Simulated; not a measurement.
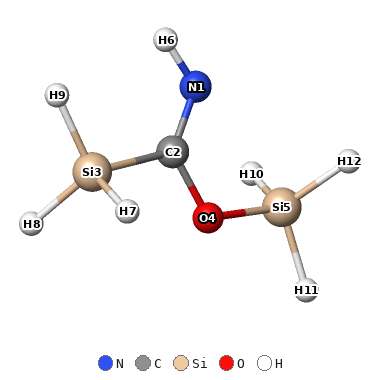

The system is CH₇NOSi₂, SMILES N=C([SiH3])O[SiH3]; the picture shows the reference structure. The first coordinate is: dihedral Si3–C2–O4–Si5; the second: dihedral H6–N1–C2–Si3. Nothing is relaxed (all other coordinates rigid). The scan uses a 10 × 10 grid. Energies are in eV, from the lowest grid point. Energies and slopes of some neighbouring points disagree (a jump in structure or state, or too coarse a mesh). The dihedral twists a double bond; near 90° a spin-restricted reference is unreliable. Theory: RKS PBE0-D4/def2-SVP.

Its coordinates:

```xyz
12

N     0.1187    1.3851    0.3840
C    -0.0363    0.1251    0.3992
Si   -0.3965   -1.0305    1.8765
O     0.0554   -0.5430   -0.7621
Si    0.3772    0.3911   -2.1702
H     0.0329    1.8091    1.3071
H     0.7065   -2.0251    2.0043
H    -1.6904   -1.7343    1.6471
H    -0.4783   -0.1911    3.1086
H    -0.7221    1.3538   -2.4457
H     0.4073   -0.6560   -3.2286
H     1.7025    1.0604   -2.0865
```

Range: dihedral Si3–C2–O4–Si5 from −180 to 144°; dihedral H6–N1–C2–Si3 from −180 to 144°.

> Predict the map.

The lowest grid point is at dihedral Si3–C2–O4–Si5 = −180°, dihedral H6–N1–C2–Si3 = 0°. Some other grid points that lie below all their computed neighbours, which need not make them true minima: dihedral Si3–C2–O4–Si5 = 108°, dihedral H6–N1–C2–Si3 = −180° (0.53 eV higher); dihedral Si3–C2–O4–Si5 = −108°, dihedral H6–N1–C2–Si3 = −180° (0.53 eV higher); dihedral Si3–C2–O4–Si5 = −180°, dihedral H6–N1–C2–Si3 = −180° (0.56 eV higher). The highest grid point, dihedral Si3–C2–O4–Si5 = 0°, dihedral H6–N1–C2–Si3 = −72°, lies 2.26 eV above the lowest.

| dihedral H6–N1–C2–Si3 ↓, dihedral Si3–C2–O4–Si5 → | −180 | −144 | −108 | −72 | −36 | 0 | 36 | 72 | 108 | 144 |
| --- | --- | --- | --- | --- | --- | --- | --- | --- | --- | --- |
| 144 | 0.81 | 0.98 | 0.99 | 1.05 | 1.11 | 1.37 | 1.12 | 1.06 | 0.95 | 0.88 |
| 108 | 1.45 | 1.70 | 1.94 | 2.05 | 2.06 | 2.26 | 2.04 | 2.03 | 1.90 | 1.66 |
| 72 | 1.26 | 1.56 | 1.90 | 2.10 | 2.11 | 2.26 | 2.01 | 1.97 | 1.82 | 1.54 |
| 36 | 0.39 | 0.61 | 0.88 | 1.08 | 1.16 | 1.38 | 1.08 | 0.98 | 0.83 | 0.62 |
| 0 | 0.00 | 0.19 | 0.39 | 0.57 | 0.68 | 0.96 | 0.68 | 0.57 | 0.39 | 0.19 |
| −36 | 0.39 | 0.62 | 0.83 | 0.98 | 1.08 | 1.38 | 1.16 | 1.08 | 0.88 | 0.61 |
| −72 | 1.26 | 1.54 | 1.82 | 1.97 | 2.01 | 2.26 | 2.11 | 2.10 | 1.90 | 1.56 |
| −108 | 1.45 | 1.66 | 1.90 | 2.03 | 2.04 | 2.26 | 2.06 | 2.05 | 1.94 | 1.70 |
| −144 | 0.81 | 0.88 | 0.95 | 1.05 | 1.12 | 1.37 | 1.11 | 1.05 | 0.99 | 0.98 |
| −180 | 0.56 | 0.57 | 0.53 | 0.60 | 0.67 | 0.95 | 0.68 | 0.60 | 0.53 | 0.57 |

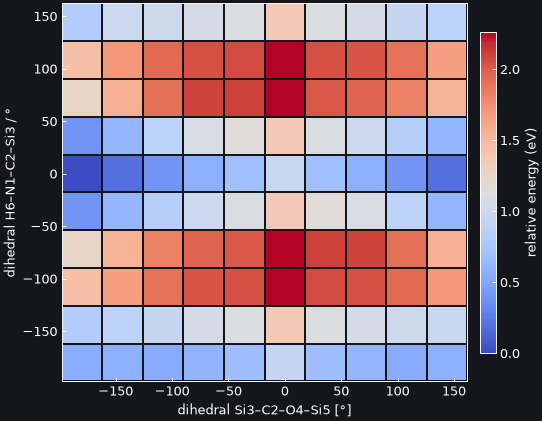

The picture shows one coloured cell a grid point.

Time for the 100 points that were run: 11 min on 1 thread of Arm Neoverse V1 (shared host).
